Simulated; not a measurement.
# TiC/MgO/NbN, plane by plane

A film of MgO between TiC and NbN, with empty space beyond the electrodes. The picture shows the structure after relaxing the atoms with PBE.

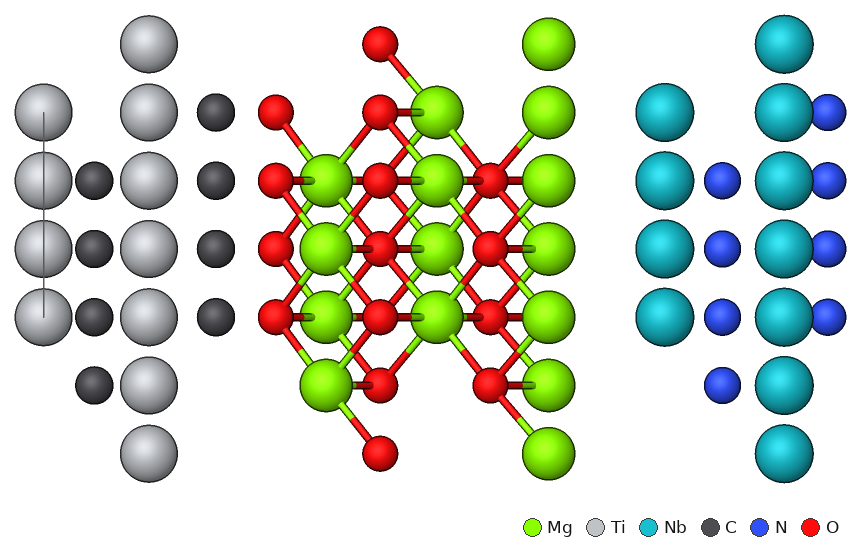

MgO has the rock-salt structure here. Left to right the picture shows four planes of TiC, six planes that each hold Mg or O, and four planes of NbN. From its first to its last plane the MgO film measures 6.06 Å. Next to it the electrodes' nearest planes stand 1.33 Å away on the left and 2.58 Å on the right. To share one net in the plane, the materials are stretched (+) or compressed (−) along the interface: TiC by −0.9 %, MgO by +0.9 % and NbN by −3.0 %.

```
plane  atoms  distance to the next (Å)
    1   1 Ti                      1.13
    2    1 C                      1.21
    3   1 Ti                      1.49
    4    1 C                      1.33
    5    1 O                      1.12
    6   1 Mg                      1.20
    7    1 O                      1.26
    8   1 Mg                      1.19
    9    1 O                      1.29
   10   1 Mg                      2.58
   11   1 Nb                      1.28
   12    1 N                      1.37
   13   1 Nb                      0.97
   14    1 N
```

Measured cost: 34 s on 4 threads of Arm Neoverse V1, shared host (relaxation of atoms, PBE, Mg3Ti2Nb2C2N2O3, 14 atoms, k-mesh 8×8×1, cutoff 420 eV).
